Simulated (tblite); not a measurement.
# Energy and gradient calculation, with input and output: C$_{2}$H$_{7}$ClSi$_{2}$

- system: C$_{2}$H$_{7}$ClSi$_{2}$, multiplicity 3, SMILES C=C[SiH2][SiH2]Cl
- method: GFN2-xTB, R-SCC (tblite 0.8.0)

The geometry is that of the parent species in another charge or spin state. The geometry comes from this level: PBE0-D4/def2-TZVP.

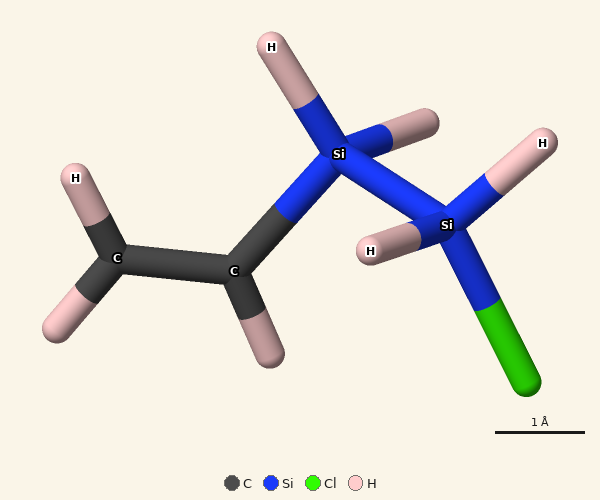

Figure 1. The input geometry (stick view, seen at a tilt).

**Input (run.py)**
```python
import json
import numpy as np
from tblite.interface import Calculator

symbols = ["C", "C", "Si", "Si", "Cl", "H", "H", "H", "H", "H", "H", "H"]
numbers = np.array([6, 6, 14, 14, 17, 1, 1, 1, 1, 1, 1, 1])
positions = np.array([
    [-0.950400, 1.755100, 1.235700],
    [-0.704500, 1.148200, 0.077800],
    [0.890100, 0.269100, -0.295300],
    [0.468400, -2.015200, -0.593500],
    [-0.977500, -2.200300, -2.062900],
    [-1.898900, 2.244000, 1.439600],
    [-0.212100, 1.792200, 2.031800],
    [-1.485000, 1.141800, -0.681100],
    [1.511700, 0.779200, -1.548600],
    [1.839400, 0.458000, 0.837200],
    [-0.066900, -2.651700, 0.637200],
    [1.662700, -2.775800, -1.043800],
]) / 0.5291772

calculator = Calculator("GFN2-xTB", numbers, positions, charge=0, uhf=2)
calculator.set("verbosity", 0)
calculator.set("accuracy", 0.1)
result = calculator.singlepoint()

print(f"Energy: {result.get('energy'):.8f} Eh")
eps = np.atleast_2d(result.get("orbital-energies")) * 27.211386
occ = np.atleast_2d(result.get("orbital-occupations"))
filled = occ.sum(axis=0) if eps.shape[0] == 1 else occ[0]
homo = np.nonzero(filled > 0.5)[0].max()
print(f"HOMO {eps[0, homo]:.4f} eV")
if homo + 1 < eps.shape[1]:
    print(f"LUMO {eps[0, homo + 1]:.4f} eV, gap {eps[0, homo + 1] - eps[0, homo]:.4f} eV")
mu = result.get("dipole") * 2.541746
print(f"dipole: {np.linalg.norm(mu):.4f} D, components " + " ".join(f"{c:.4f}" for c in mu))
q = result.get("charges")
g = result.get("gradient")
print("atom     charge      dE/dx        dE/dy        dE/dz   (Eh/bohr)")
for i, s in enumerate(symbols):
    print(f"{s:<2}{i + 1:<3} {q[i]:9.4f} {g[i, 0]:12.7f} {g[i, 1]:12.7f} {g[i, 2]:12.7f}")
print(f"gradient norm {np.linalg.norm(g):.6f} Eh/bohr")
out = {k: np.asarray(result.get(k)).tolist() for k in ("energy", "gradient", "charges", "dipole", "orbital-energies", "orbital-occupations")}
out.update(symbols=symbols, positions=(positions * 0.529177210903).tolist())
json.dump(out, open("results.json", "w"))
```

Run on 1 thread of Intel Xeon @ 2.50GHz (Skylake/Cascade Lake), 189 GiB of memory available, shared host.

Command:
```bash
python run.py
```

**What the program printed**
```
Energy: -15.70661982 Eh
HOMO -6.0529 eV
LUMO -5.8830 eV, gap 0.1699 eV
dipole: 1.9380 D, components 1.4227 -1.3156 -0.0271
atom     charge      dE/dx        dE/dy        dE/dz   (Eh/bohr)
C 1     -0.1127    0.0136020   -0.0221604   -0.0507434
C 2     -0.1462   -0.0177307    0.0204350    0.0484084
Si3      0.3884    0.0078377   -0.0250973   -0.0064147
Si4      0.4031   -0.0026268    0.0197574   -0.0077914
Cl5     -0.2774   -0.0067974   -0.0027555   -0.0024534
H 6      0.0277   -0.0055663    0.0001403    0.0012697
H 7      0.0079    0.0051377    0.0010097    0.0034383
H 8      0.0265   -0.0016930    0.0032301   -0.0025194
H 9     -0.0970    0.0006607    0.0063598    0.0000432
H 10    -0.1037    0.0039428    0.0056329    0.0055267
H 11    -0.0612   -0.0033684   -0.0078096    0.0064531
H 12    -0.0553    0.0066017    0.0012575    0.0047828
gradient norm 0.089268 Eh/bohr
```

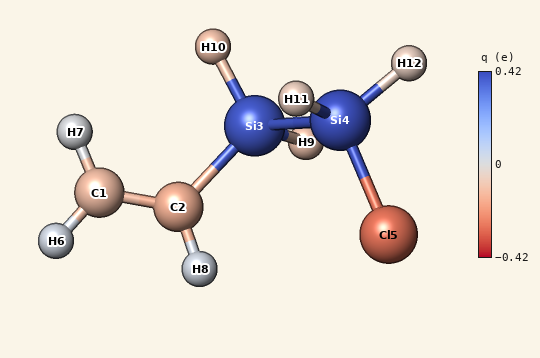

Figure 2. Mulliken charges, as the colour of each atom (ball-and-stick view, seen at a tilt; atoms are numbered from 1 in the order of the input). By element: C −0.15 to −0.11, Si +0.39 to +0.40, Cl −0.28 and H −0.10 to +0.03 e.

**Key numbers**

```json
{"quantity": "outcome", "value": "converged"}
{"quantity": "total energy", "value": "−15.706620 hartree"}
{"quantity": "basis functions", "value": "42"}
{"quantity": "largest force", "value": "2.932 eV/Å"}
{"quantity": "dipole moment", "value": "1.94 D"}
{"quantity": "peak memory", "value": "0.067 GiB"}
```

The record of the run, not the program, notes: no spin polarisation.

Cost: the tblite run behind this (12 atoms in its input) needed 0.25 s on one thread of Intel Xeon at 2.5 GHz (Skylake/Cascade Lake). The machine was shared with other jobs, which can slow a run.
